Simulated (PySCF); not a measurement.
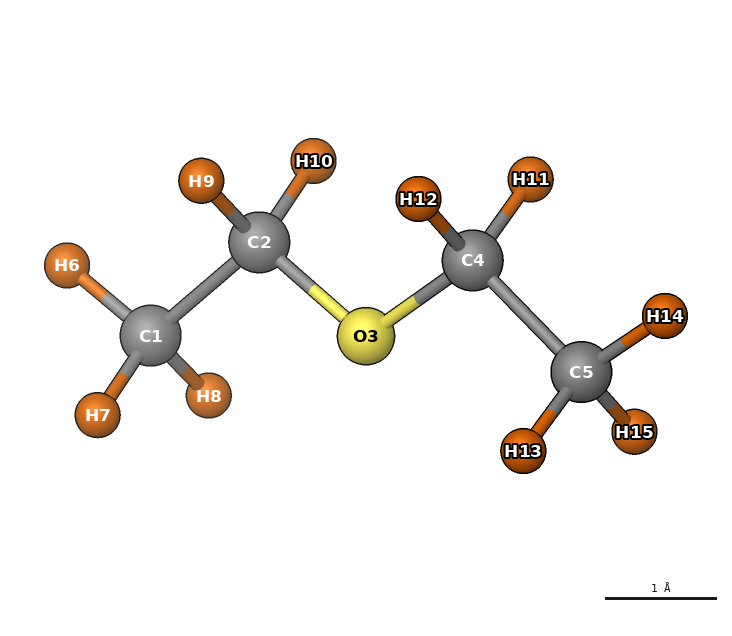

Numbered structure. Geometry: an end point of a reaction path computed with GFN2-xTB.

Which atoms are bonded, and how long are the bonds?

```csv
bond,length (Å),order
C1–C2,1.520,single
C1–H6,1.086,single
C1–H7,1.086,single
C1–H8,1.086,single
C2–O3,1.408,single
C2–H9,1.103,single
C2–H10,1.103,single
O3–C4,1.408,single
C4–C5,1.520,single
C4–H11,1.103,single
C4–H12,1.103,single
C5–H13,1.086,single
C5–H14,1.087,single
C5–H15,1.086,single
```

The PBE0/pcSseg-1 NMR shielding run behind this (15 atoms in its input) needed 9.5 s of wall time on one thread of Arm Neoverse V1, with a peak memory of 0.66 GiB. The host was shared with other jobs.
